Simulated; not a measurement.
**P: single-point calculation**

P (2 atoms in the cell), set up with DFT, PBEsol, plane waves, PAW.

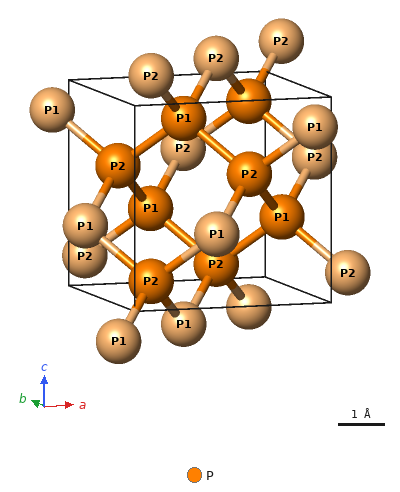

Figure 1. The input geometry (ball-and-stick view of the cell 4 times as large as that of the calculation, set on its symmetry axes, seen slightly off an axis; neighbours outside the cell are drawn fainter; atoms are numbered from 1 in the order of the input). An atom can appear more than once, as a periodic image. Near neighbours in the periodic cell (some may lie outside the picture): P has 4 P at 1.97 Å.

**The input**
```yaml
crystal:
  lattice:
    - [0.0, 2.2720369832, 2.2720369832]
    - [2.2720369832, 0.0, 2.2720369832]
    - [2.2720369832, 2.2720369832, 0.0]
  atoms:
    - { symbol: P, position: [-0.125, -0.125, -0.125] }
    - { symbol: P, position: [0.125, 0.125, 0.125] }
kpoints:
  mp_grid: { grid: [12, 12, 12] }
scf:
  max_iter: 60
hamiltonian:
  xc: pbesol
  pseudopotentials: { kind: paw }
output:
  forces: true
  stress: true
  eigenvalues: true
  populations: true
```

Launched with:
```bash
dft run input.yaml --threads 1 --pin off --max-ram 2048MiB --backend cpu --events-out ev --progress --plain --runs-dir out
```

**What the program printed**
```
Error: YAML parse error: `scf.occupations.method` is required: fixed only where the cell keeps a band gap throughout the run, explicit beside scf.occupations.values (under evaluate: without them), else a smearing such as fermi_dirac (scf.occupations.width is optional; its entry in the input reference gives the default)
```

**Outcome**

- outcome: refused by the program
- space group (tolerance 0.01 Å): Fd-3m (227)
- hardware: 1 thread of Arm Neoverse V1, 112 GiB of memory available, shared host

**What went wrong**

The input was spoiled on purpose: no occupation method (`scf.occupations`). The program refused the input: “YAML parse error: `scf.occupations.method` is required: fixed only where the cell keeps a band gap throughout the run, explicit beside scf.occupations.values (under evaluate: without them), else a smearing such as fermi_dirac (scf.occupations.width is optional; its entry in the input reference gives the default)”

The run behind this (2 atoms in its input) lasted 0.03 s of wall time on one thread of Arm Neoverse V1. The machine was shared, and the program was a development build.
